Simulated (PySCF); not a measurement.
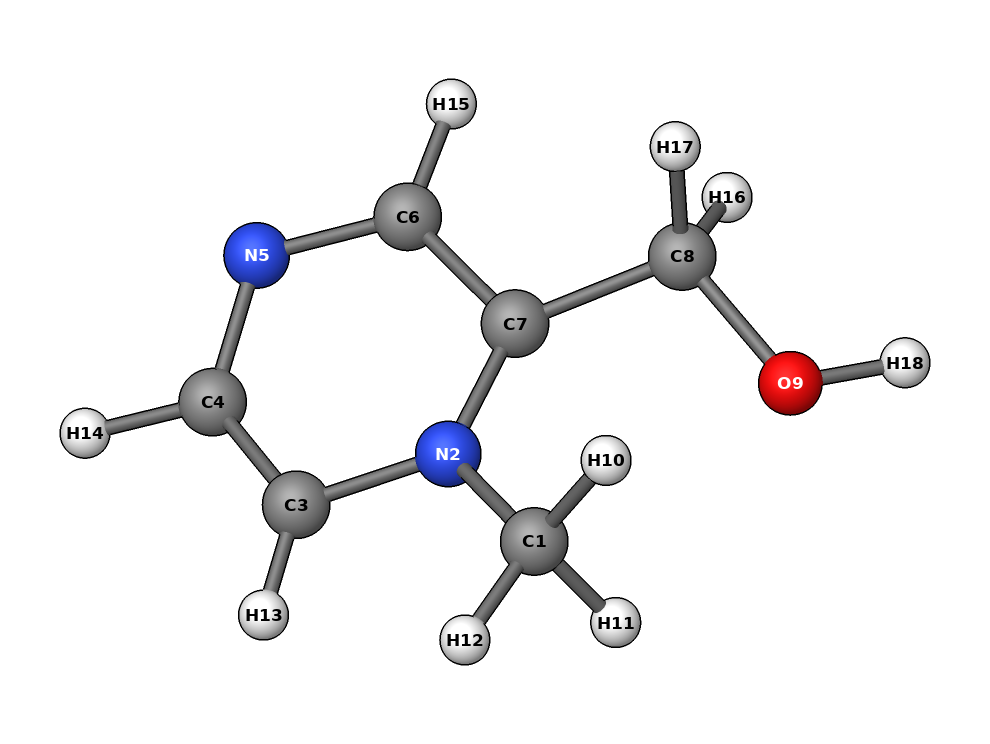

The questions are on isotropic NMR shieldings of the C atoms. Charge +1, singlet. Geometry: a frame of a GFN2-xTB molecular-dynamics simulation, not a minimum. Properties computed with GIAO PBE0/pcSseg-1 NMR shielding, non-relativistic, gas phase (PySCF 2.14.0).

Q: Which C atom is the most shielded (lowest chemical shift)?

A: C1 (138.9 ppm).

Q: Which C atom is the least shielded (highest chemical shift)?

A: C6 (18.3 ppm).

Q: How wide is the range of C shifts?

A: 120.6 ppm.

Give the isotropic NMR shieldings of the C atoms atom by atom.

```csv
atom,σ (ppm)
C1,138.9
C3,53.4
C4,29.5
C6,18.3
C7,32.4
C8,115.1
```

Timing: the PBE0/pcSseg-1 NMR shielding run behind this (18 atoms in its input) took 27 s (wall time) on one thread of Arm Neoverse V1, with a peak memory of 0.93 GiB. The host was shared, so the time is rough.
